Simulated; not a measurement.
# Which axis? Three views of CdH₂

CdH₂, trigonal, space group P3̄m1 (No. 164), a = 3.128 Å and c = 4.146 Å. Cell and atoms were relaxed with PBE with D4 dispersion.

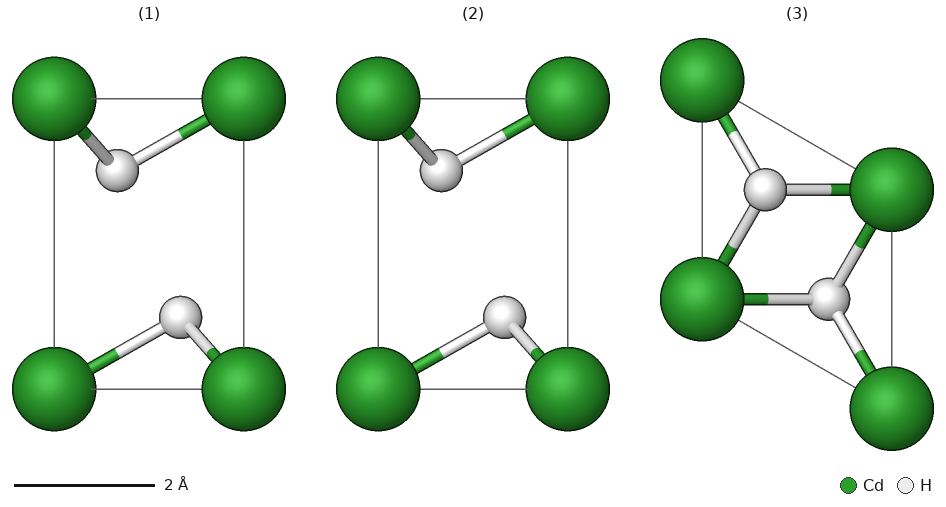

**Which panel looks down c?** Panel (3). Down c the outline of a hexagonal cell is a rhombus with angles of 60° and 120°, 3.13 Å on a side. The other two show rectangles of 2.71 by 4.15 Å, since a and b make an angle of 120° and so one of them is seen foreshortened.

Atoms that lie behind one another merge in such a view: the 10 balls drawn show at 6 places down a, 6 places down b and 6 places down c.

The structure was constructed for the calculation and doesn't come from an experiment.

Cost of the run (cell relaxation, PBE+D4, CdH2, 3 atoms, k-mesh 12×12×8, cutoff 420 eV): 21 s of wall time on 2 threads of AMD EPYC 7R43 (Zen 3), shared host.
